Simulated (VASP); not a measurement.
# The band structure of F-terminated Ge(111), by element

F-terminated Ge(111) as a slab 17 Å thick; a = 4.035 Å in the plane. Computed with PBEsol in VASP (a plane-wave cutoff of 440 eV and 9 × 9 × 1 k-points). The size of the dots shows how much of each state lies on each element, as shares of the weight projected on atoms.

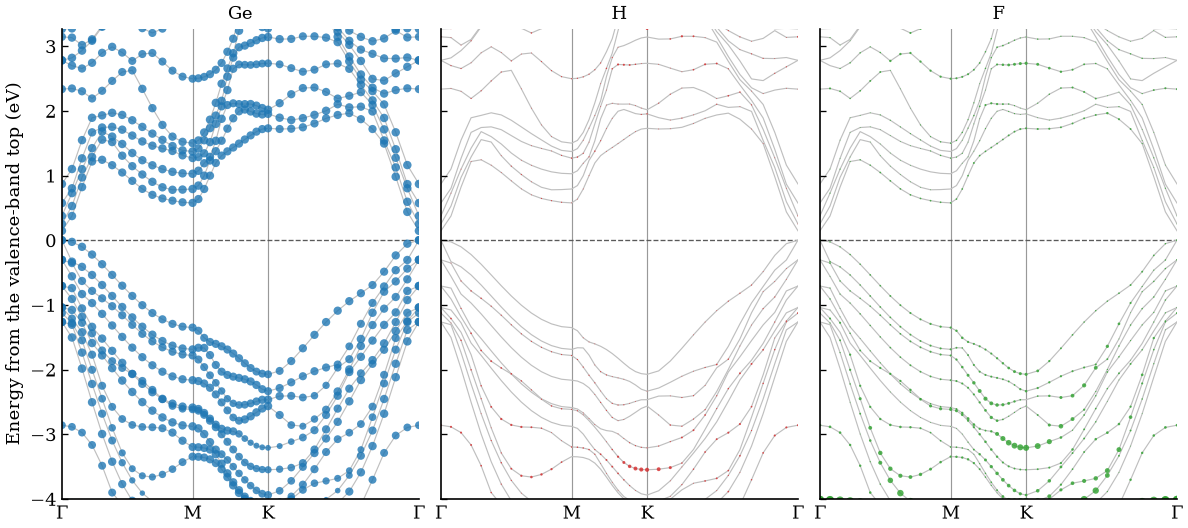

At the valence-band top, at Γ, 97 % of the weight lies on Ge and 3 % on F. At the conduction-band bottom, at Γ, nearly all of the weight lies on Ge. Both band edges lie at Γ on this path. The gap is 0.14 eV and direct on this path, to within 0.01 eV. A slab this thin needn't have the gap of the bulk. Spin–orbit coupling isn't included.

Run time: 79 s on 4 MPI ranks of Intel Xeon Platinum 8559C (Emerald Rapids), shared host (VASP, SCF and bands, PBEsol, Ge10HF, 12 atoms, k-mesh 9×9×1, cutoff 440 eV).
